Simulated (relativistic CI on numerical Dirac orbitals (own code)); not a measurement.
**Run report: Os³⁺, relativistic CI calculation**

Os³⁺. Computed at this level: Dirac-Coulomb-Breit CI, KLI orbitals optimised for each configuration, model QED (radiative potential, 1s self-energy scaled to tabulated hydrogen-like ionisation energies), valence Slater integrals scaled by 0.7, multiplet model of core-to-valence dipole absorption in a parametric crystal field (relativistic CI on numerical Dirac orbitals, in-house).

## The input
```
atom Os  Z=76  charge=3  electrons=73
nucleus A=192  rms_radius_fm=5.4126
hamiltonian dirac-coulomb  breit=on  qed=on  c_scale=1
orbitals kli  potential=per-configuration
slater_scale 0.7
correlation none
mixing on
configurations
  [Xe] 4f14 5d5
  [He] 2s2 2p5 3s2 3p6 3d10 4s2 4p6 4d10 4f14 5s2 5p6 5d6
end
absorption L2,3 T=10 lorentz=7.5 gauss=1
crystal_field D3d 10Dq=28800 Dsigma=860 Dtau=-370
```

Hardware: 1 CPU thread, shared host.

The program writes its results to a structured record and prints no log; tables and figures of this report are taken from that record.

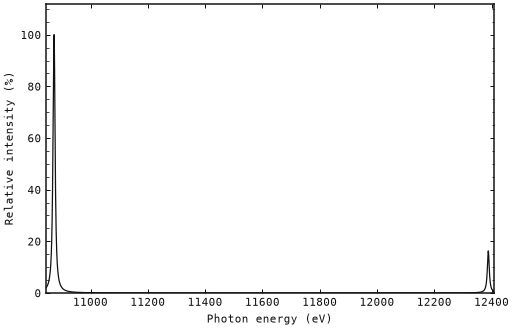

Fig. 1: L₂,₃ X-ray absorption of Os³⁺ (osmium, Z = 76), [Xe] 4f¹⁴ 5d⁵, in a field of D3d symmetry with 10Dq = 28,800, Dσ = 860, Dτ = −370 cm⁻¹. Multiplet model: relativistic Dirac–Coulomb–Breit theory, one configuration a step, Slater integrals scaled by 0.7, 10 K, Voigt broadening (Lorentzian 7.5 eV, Gaussian 1 eV full widths), computed with a radial Dirac CI code. The main maxima lie at 10872.8 eV (100) and 12388.4 eV (16), heights in % of the largest; the centroid is at 11074.8 eV. The lower edge holds 0.87 of the intensity (branching ratio, edges parted at 11633 eV), and the core spin-orbit splitting of the orbitals is 1550 eV. The ground state has S = 0.63.

## Summary

| quantity | value |
| --- | --- |
| outcome | converged |
| CPU time | 1.6 s |

## Notes

To bear in mind: free-ion energies, so absolute edge positions are off by a few eV from solids.
